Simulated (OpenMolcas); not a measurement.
**[AlH3]− (SMILES [AlH3-]): levels of theory compared**

Wanted: a comparison of 4 runs (ROHF/pcseg-0, USVWN5/pcseg-0, ROMP2/pcseg-0, ROCCSD(T)/pcseg-0) of [AlH3]−. 

The calculation is run with OpenMolcas 26.06.

**1. The structure to begin with**

[AlH3]−: 4 atoms, total charge -1, spin state doublet. As SMILES, `[AlH3-]`. Geometry: a GFN2-xTB relaxation, a rough one for these elements and not checked as a minimum.

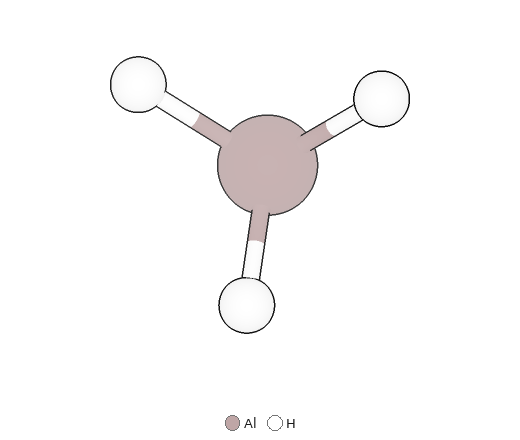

Viewed from a chosen angle; aluminium light grey, hydrogen white.

**2. The energy at ROHF/pcseg-0 (run 1)**

The input, step1.input:

```
&GATEWAY
 BASLIB
 $CurrDir
 COORD
 4
 angstrom
 Al      -0.161060       0.455350      -0.307260
 H        0.471920       0.754070       1.224440
 H       -1.350110      -0.683860       0.050500
 H        1.039250      -0.525560      -0.967690
 BASIS
 pcseg-0
 GROUP
 NoSym

&SEWARD

&SCF
 UHF
 CHARGE
 -1
 SPIN
 2
 PRORBITALS
 1 1

&RASSCF
 FILEORB
 $Project.UnaOrb
 SPIN
 2
 NACTEL
 1 0 0
 INACTIVE
 8
 RAS2
 1
 OUTORBITALS
 Canonical
 ORBLISTING
 Nothing
```

The basis set pcseg-0 is read from a file made from the Basis Set Exchange's data (not shown).

Launch:

```sh
$ export MOLCAS_MEM=1860
$ pymolcas step1.input > step1.log
```

Output:

```text
--- Start Module: gateway ---
[...]
--- Stop Module: gateway /rc=_RC_ALL_IS_WELL_ ---
[...]
      Basis functions           19
[...]
--- Start Module: scf ---
[...]
       Convergence after  14 Iterations
[...]
::    Total SCF energy                               -243.2891419194
[...]
      Total spin, S                                     0.5009252840
[...]
--- Stop Module: scf /rc=_RC_ALL_IS_WELL_ ---
--- Start Module: rasscf ---
[...]
      Number of active orbitals                  1
[...]
      Spin quantum number                      0.5
[...]
      Active orbitals                            1
[...]
      Number of CSFs                             1
[...]
      Number of root(s) required                 1
[...]
      Convergence after  7 iterations
[...]
      printout of CI-coefficients larger than  0.05 for root  1
      energy=    -243.288862
      conf/sym  1     Coeff  Weight
             1  u   1.00000 1.00000
      Natural orbitals and occupation numbers for root  1
      sym 1:   1.000000
      ************************************************************************************************************************
      *                                                    Final results                                                     *
[...]
::    RASSCF root number  1 Total energy:   -243.28886176
[...]
      Total electronic charge=   17.000000
      Total            charge=   -1.000000
[...]
      Dipole Moment (debye):
      Origin of the operator (angstrom)=   -0.1394    0.3942   -0.2660
                   X= -7.4478E-01               Y=  2.1094E+00               Z= -1.4210E+00           Total=  2.6502E+00
      Center of Charge (angstrom)
[...]
--- Stop Module: rasscf /rc=_RC_ALL_IS_WELL_ ---
[...]
```

Run time: 3.3 s. Hardware: 1 thread of Intel Xeon Platinum 8259CL at 2.50GHz (Skylake/Cascade Lake), shared host; peak memory 0.37 GiB.

**3. The energy at USVWN5/pcseg-0 (run 2)**

The input, run.input:

```
* AlH3 Kohn-Sham DFT
&GATEWAY
BasLib = $CurrDir
Coord
4
angstrom
Al      -0.161060       0.455350      -0.307260
H        0.471920       0.754070       1.224440
H       -1.350110      -0.683860       0.050500
H        1.039250      -0.525560      -0.967690
Basis = pcseg-0
Group = NoSym
&SEWARD
GridInput
Grid=UltraFine
End of Grid
&SCF
UHF
Charge = -1
Spin = 2
KSDFT = SVWN5
Thresholds = 1e-10 1e-07 1e-07 1e-05
PrOrbitals = 1 1
```

The basis set pcseg-0 is read from a file made from the Basis Set Exchange's data (not shown).

Launch:

```sh
$ export MOLCAS_MEM=1860
$ pymolcas run.input > run.log
```

Output:

```text
--- Start Module: gateway ---
[...]
--- Stop Module: gateway /rc=_RC_ALL_IS_WELL_ ---
--- Start Module: seward ---
[...]
      Basis functions           19
--- Stop Module: seward /rc=_RC_ALL_IS_WELL_ ---
[...]
--- Start Module: scf ---
[...]
       Convergence after  14 Iterations
[...]
::    Total KS-DFT energy                            -242.8196327638
[...]
      Total spin, S                                     0.5005243560
[...]
      Total electronic charge=   17.000000
      Total            charge=   -1.000000
[...]
      Dipole Moment (debye):
      Origin of the operator (angstrom)=   -0.1394    0.3942   -0.2660
                   X= -4.4112E-01               Y=  1.2507E+00               Z= -8.4172E-01           Total=  1.5707E+00
      Center of Charge (angstrom)
[...]
--- Stop Module: scf /rc=_RC_ALL_IS_WELL_ ---
[...]
```

It took 6 s on 1 thread of Intel Xeon Platinum 8259CL at 2.50GHz (Skylake/Cascade Lake), shared host; peak memory 0.37 GiB.

Run 3 isn't shown in full; the table further down has it.

**4. A single-point energy at ROCCSD(T)/pcseg-0 (run 4)**

The input, run.inp:

```
* AlH3 CCSD(T)
>>> EXPORT MOLCAS_PRINT=2

&GATEWAY
  BasLib
  $CurrDir
  Coord
  4
  angstrom
  Al      -0.161060       0.455350      -0.307260
  H        0.471920       0.754070       1.224440
  H       -1.350110      -0.683860       0.050500
  H        1.039250      -0.525560      -0.967690
  Basis
  pcseg-0
  Group
  NoSym

&SEWARD

&SCF
  UHF
  Charge
  -1
  Spin
  2
  Thresholds
  1e-10 1e-07 1e-07 1e-05
  PrOrbitals
  1 1

&RASSCF
  FileOrb
  $Project.UnaOrb
  Spin
  2
  Nactel
  1 0 0
  Inactive
  8
  Ras2
  1
  OutOrbitals
  Canonical
  OrbListing
  Nothing

&MOTRA
  JobIph
  Frozen
  5

&CCSDT
  CCT
  Triples
  3
  Iterations
  80
  Accuracy
  1e-08
  Extrapolation
  5 4
```

The basis set pcseg-0 is read from a file made from the Basis Set Exchange's data (not shown).

Launch:

```sh
$ export MOLCAS_MEM=1860
$ pymolcas run.inp > run.log
```

Output:

```text
--- Start Module: gateway ---
[...]
--- Stop Module: gateway /rc=_RC_ALL_IS_WELL_ ---
[...]
      Basis functions           19
[...]
       Convergence after  15 Iterations
[...]
::    Total SCF energy                               -243.2891419194
[...]
      Total spin, S                                     0.5009252855
[...]
      Number of active orbitals                  1
[...]
      Spin quantum number                      0.5
[...]
      Active orbitals                            1
[...]
      Number of CSFs                             1
[...]
      Number of root(s) required                 1
[...]
      Convergence after  7 iterations
[...]
      printout of CI-coefficients larger than  0.05 for root  1
      energy=    -243.288862
      conf/sym  1     Coeff  Weight
             1  u   1.00000 1.00000
      Natural orbitals and occupation numbers for root  1
      sym 1:   1.000000
      ************************************************************************************************************************
      *                                                    Final results                                                     *
[...]
::    RASSCF root number  1 Total energy:   -243.28886176
[...]
      Total electronic charge=   17.000000
      Total            charge=   -1.000000
[...]
      Dipole Moment (debye):
      Origin of the operator (angstrom)=   -0.1394    0.3942   -0.2660
                   X= -7.4478E-01               Y=  2.1094E+00               Z= -1.4210E+00           Total=  2.6502E+00
      Center of Charge (angstrom)
[...]
--- Start Module: motra ---
[...]
      *** WARNING: Default frozen orbitals is overwritten by user input.
      *** Default values:   2
[...]
--- Stop Module: motra /rc=_RC_ALL_IS_WELL_ ---
--- Start Module: ccsdt ---
[...]
      Convergence after                    14  Iterations
      Total energy (diff) :    -243.34997903       0.00000000
[...]
 METHOD                       : CCSD+T(CCSD)+<T3(1)WT1>+<T3(1)UT2> = CCSD(T)
[...]
       CCSD     =      -243.3499790337975
[...]
--- Stop Module: ccsdt /rc=_RC_ALL_IS_WELL_ ---
[...]
```

Wall time 3.9 s (1 thread of Intel Xeon Platinum 8259CL at 2.50GHz (Skylake/Cascade Lake), shared host); peak memory 0.37 GiB.

**5. Overview of the runs**

```
run              level  integration grid  SCF convergence threshold  frozen core orbitals  energy (Eh)  wall time
  1       ROHF/pcseg-0                 –                          –                     –  -243.288862      3.3 s
  2     USVWN5/pcseg-0         UltraFine                      1e-10                     –  -242.819633        6 s
  3      ROMP2/pcseg-0                 –                      1e-10                     5  -243.332763      4.2 s
  4  ROCCSD(T)/pcseg-0                 –                      1e-10                     5  -243.350755      3.9 s
```

**6. Outcome**

| quantity | value |
| --- | --- |
| run 4: total energy | -243.35076 Eh |
| run 4: (T) correction | -0.78 mEh |

What this shows: In run 2 the HOMO lies above zero, so the outermost electron may be held by the basis alone. All runs together took 17 s, the longest 6 s.
